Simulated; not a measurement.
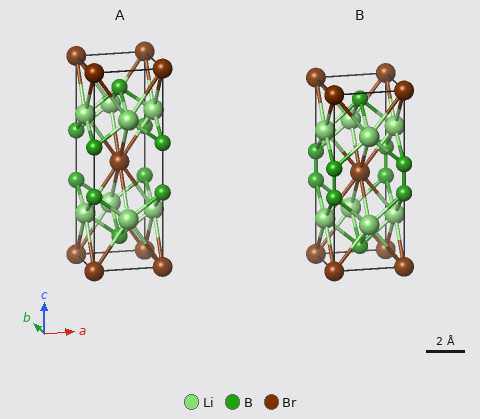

Two geometries of solid Li₂B₂Br (a generated structure, set up in I4/mmm) (coarse preliminary run), drawn at one scale. One is the start of a relaxation, the other its converged end. A ball-and-stick model of the conventional cell (2 times the calculation's cell), seen slightly off an axis. Lengths and directions refer to the drawn axes.

All numbers below come from an electronic-structure code, DFT PBE, scalar-relativistic, plane waves, PAW. Settings: plane-wave cutoff 420 eV; k-point mesh 6 × 6 × 6; occupations gaussian; smearing width 0.1 eV; no spin polarisation; cell and atoms relaxed; force threshold 0.04 eV/Å; at most 70 steps.

**Which one is relaxed?**

Structure B is the relaxed one. The largest moves relative to the cell, 0.42 Å, are those of B atoms. Br and Li stay in place. The volume changes by −7.2 %, with a = b 3.789 → 3.870 Å (+2.1 %), c 10.984 → 9.765 Å (−11.1 %). Some distances before and after: B–B 2.746 → 1.610 Å, Br–Li 3.336 → 3.115 Å, B–Li 2.340 → 2.534 Å. New bonds form: B–B (2.75 → 1.61 Å). Bond angles that change, for instance: B–Li–B 108.1° → 99.6°, Li–B–Li 108.1° → 99.6°, Li–B–Li 69.9° → 65.4°. The space group stays I4/mmm (No. 139). The energy falls by 670 meV per atom in 7 accepted moves (8 points after the start). Largest force component: 2.2 eV/Å at the start, 0.007 eV/Å at the end. Pressure: −3.74 GPa at the start and −0.02 GPa at the end. At 1 point the geometry stayed and the basis and grid were re-selected for the new cell (energy shift of 0.2 meV per atom at most each time).

Cost: the PBE cell relaxation behind this (5 atoms in its input) took 23 s of wall time on one thread of Arm Neoverse V1, with a peak memory of 0.35 GiB. Command: `dft run input.yaml --threads 1 --pin off --max-ram 2048MiB --backend cpu --events-out ev --progress --plain --runs-dir out`. The host was shared, and the program was a development build.
